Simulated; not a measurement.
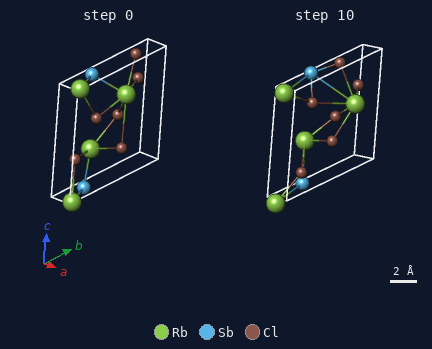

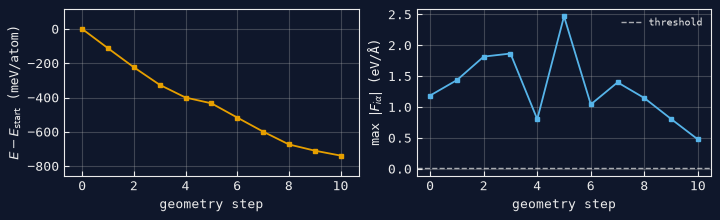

First and last geometry of a relaxation of crystalline Rb$_{3}$SbCl$_{6}$ (built on the Pr3NF6-1 type type), with the history of the run. A ball-and-stick model of the cell of the calculation, seen slightly off an axis.

Computed with an electronic-structure code, DFT, PBEsol, plane waves, PAW.

The input:
```yaml
crystal:
  lattice:
    - [5.42785153, 0.0, 0.0]
    - [0.0467236, 8.06484302, 0.0]
    - [2.40593995, 3.9388631, 8.46474006]
  atoms:
    - { symbol: Rb, position: [0.958818, 0.037258, 0.000417] }
    - { symbol: Rb, position: [0.339, 0.345305, 0.30847] }
    - { symbol: Rb, position: [0.679705, 0.644128, 0.692477] }
    - { symbol: Sb, position: [0.445121, 0.2761, 0.000778] }
    - { symbol: Cl, position: [0.807097, 0.070047, 0.354998] }
    - { symbol: Cl, position: [0.297534, 0.647079, 0.488613] }
    - { symbol: Cl, position: [0.873762, 0.591571, 0.252136] }
    - { symbol: Cl, position: [0.504214, 0.760255, 0.994365] }
    - { symbol: Cl, position: [0.87425, 0.27137, 0.64338] }
    - { symbol: Cl, position: [0.168499, 0.882887, 0.712366] }
kpoints:
  mp_grid: { grid: [4, 4, 4] }
hamiltonian:
  xc: pbesol
scf:
  occupations: { method: fermi_dirac, width: 0.03 }
relax:
  f_tol: 0.01
  cell: {}
  max_steps: 120
```

Run as
```bash
dft run input.yaml --threads 4 --pin off --max-ram 4608MiB --backend cpu --events-out ev --progress --plain --runs-dir out
```

Question: Read the history and describe the run.

Answer: The run was cut off at its time limit before the relaxation converged, so the last structure is only a point on the way. The energy falls by 739 meV per atom in 10 geometry steps. The largest force component goes from 1.2 to 0.48 eV/Å. The pressure goes from −1.27 to 0.52 GPa. Cl5 moves most relative to the cell: 1.39 Å roughly along [2 2 −3]. Largest moves by element: Cl 1.39 Å, Rb 1.23 Å, Sb 0.40 Å. The drawn cell changes as follows: a 5.428 → 5.513 Å (+1.6 %), b 8.065 → 7.817 Å (−3.1 %), c 9.641 → 9.606 Å (−0.4 %), α 65.8° → 66.9°, β 75.5° → 69.7°, γ 89.7° → 86.3°; the volume changes by −3.9 %. Among the contacts that change: Sb4–Cl8 3.894 → 2.447 Å, Sb4–Cl5 3.991 → 2.580 Å, Sb4–Cl9 3.661 → 2.502 Å, Rb3–Sb4 3.192 → 4.331 Å. Bond angles that change, for instance: Rb2–Cl8–Rb3 102.0° → 158.4°, Rb1–Cl9–Rb3 97.7° → 147.8°, Rb1–Cl5–Rb2 101.1° → 142.3°. The space group stays P1 (No. 1).

A run of the PBEsol relaxation behind this (10 atoms in its input) was stopped at its time limit after 5.7 min of wall time on 4 threads of AMD EPYC 9R45 (Zen 5), with a peak memory of 1.1 GiB. The host was shared with other jobs. The program was a development build.
